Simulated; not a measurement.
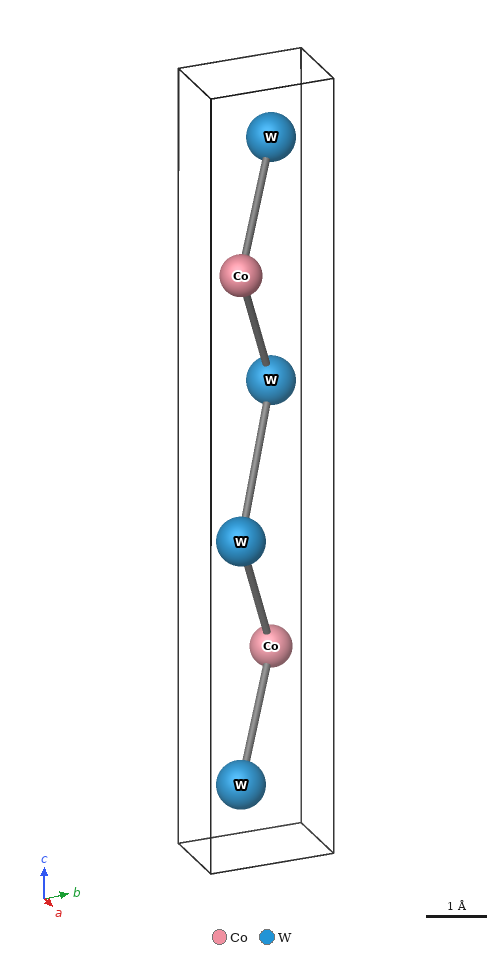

Structure drawing (ball-and-stick), viewed slightly off an axis. Atoms at the boundary of the conventional unit cell (the box) are drawn once for each face, edge or corner they touch. Cell: a = 2.75 Å, b = 2.75 Å, c = 13.27 Å, α = 90.00°, β = 90.00°, γ = 120.00°.

Source of the structure: a structure type filled with these elements by a generator (whether the compound takes this form wasn't checked). Earlier steps of the study may have refined or changed the cell and positions. A calculation with the program used it as input.

What is this?

Answer. The stoichiometry is CoW$_{2}$. It is primitive hexagonal, space group P6_3/mmc (No. 194). Cell content 2 Co, 4 W; Z = 2. Around each Co lie six Co and six W in an anticuboctahedral arrangement (about 2.8 Å to Co, 2.6 Å to W). About every W there are nine W and three Co in a distorted anticuboctahedral arrangement (about 2.8 to 2.9 Å to W, 2.6 Å to Co). The bonds build a three-dimensional framework.

The numbers come from DFT PBE, scalar-relativistic, plane waves, PAW, using a plane-wave cutoff of 420 eV, 18×18×4 k-mesh, Gaussian smearing of 0.1 eV, collinear spins.

Which atoms carry magnetic moments in this run, and how do they order?

Answer. The state reached is ferromagnetic. Sizes: Co 0.4 μB; net moment 0.6 μB in the run's cell of 6 atoms.

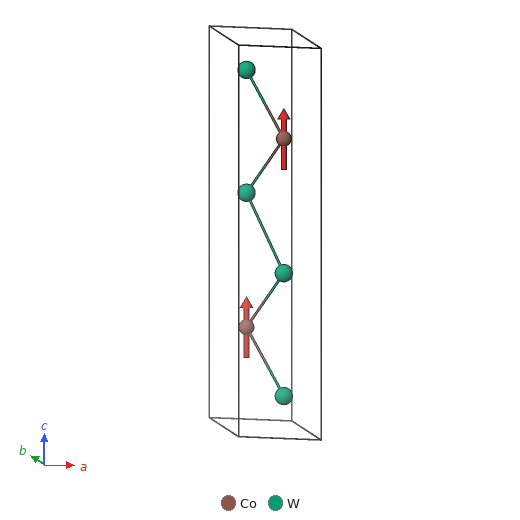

Site moments above 0.25 μB as arrows, small induced ones on non-metal atoms left out (red along the largest or up, blue against, purple across). The run's cell of 6 atoms is drawn.

What is the band gap, if any?

Answer. A metal: bands cross the Fermi level.

Give the Bader charge of each element.

Answer. Co -0.27 e; W +0.13 e.

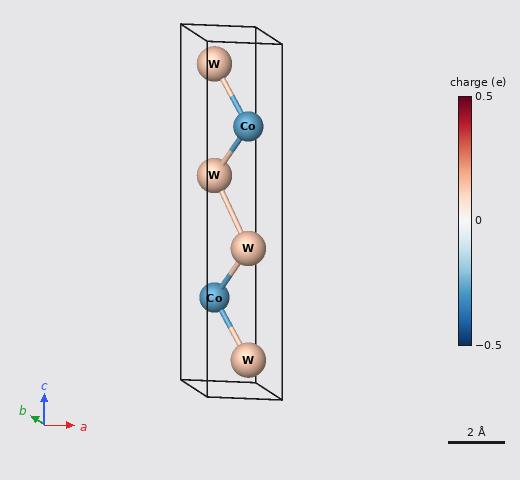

The atoms coloured by those charges. The run's cell of 6 atoms is drawn.

Is this an equilibrium geometry for the method given?

Answer. Yes. All forces vanish to within 0.01 eV/Å. The pressure is 0.0 GPa, close to zero.

Run time: the run behind this (6 atoms in its input, 3 SCF iterations) needed 3.9 min of wall time on one thread of Arm Neoverse V1, with a peak memory of 0.93 GiB. Launch command: `dft run input.yaml --threads 1 --pin off --max-ram 2560MiB --backend cpu --events-out ev --progress --plain --runs-dir out`. The host was shared with other jobs. The program was a development build.
